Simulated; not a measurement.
SnGe15, 64 atoms, a = 11.46 Å, b = 11.46 Å, c = 11.46 Å, α = 90.01°, β = 90.00°, γ = 90.01°.

Space group P1.

Level of theory: DFT r2SCAN, scalar-relativistic, plane waves, PAW.

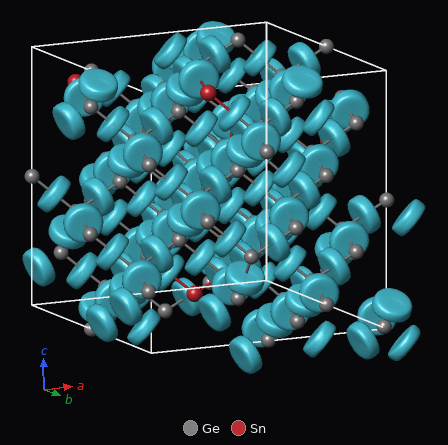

SnGe15. Isosurface of the electron localisation function at 0.55 (cyan), seen at an oblique angle. Only the valence region is drawn (cores and ρ < 0.01 e/Å³ removed). Sticks mark near contacts.

Core electrons are frozen (PAW), and the valence fields are smoothed inside the atomic spheres.

### Describe the localisation domains.

At this value the surface marks out 112 regions between bonded Ge–Ge atoms (shared pairs) and 16 regions between bonded Ge–Sn atoms (shared pairs), counted in one cell of 64 atoms. Regions shared between cells count once.

Values along some short contacts:
Ge–Ge (2.44 Å): the ELF peaks at about 0.80 between the atoms, as expected for a covalent bond. Sn–Ge (2.60 Å): the ELF peaks at about 0.75 between the atoms.

The r2SCAN cell relaxation behind this (64 atoms in its input) took 56 min on 8 threads of Arm Neoverse N1, with a peak memory of 11 GiB. The host was shared, and the program was a development build.
